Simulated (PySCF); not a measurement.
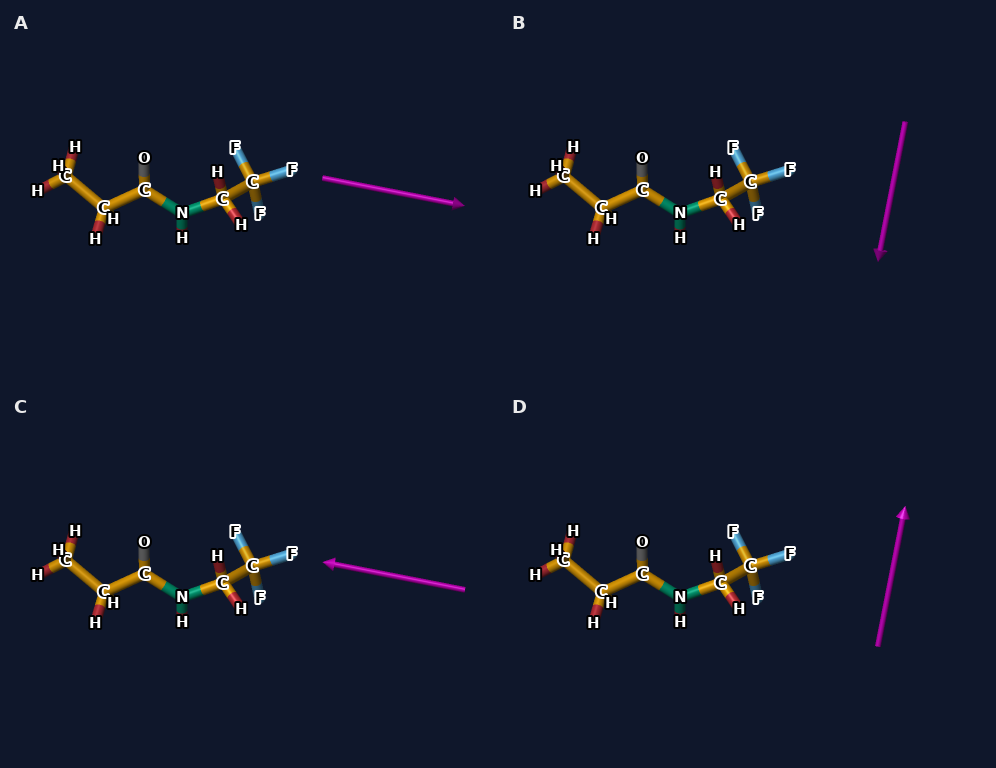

The same molecule four times, each with an arrow. The computed structure is the end point of a PBE0-D3(BJ)/def2-SVP optimisation. No frequency run is at hand to confirm it as a minimum. Properties computed with PBE/pcSseg-1, gas phase (PySCF 2.14.0).

**Which arrow points along the dipole moment, from the negative to the positive end?**

B. The dipole moment is 3.23 D.

Timing: the PBE/pcSseg-1 NMR shielding run behind this (18 atoms in its input) took 50 s (wall time) on one thread (processor not recorded).
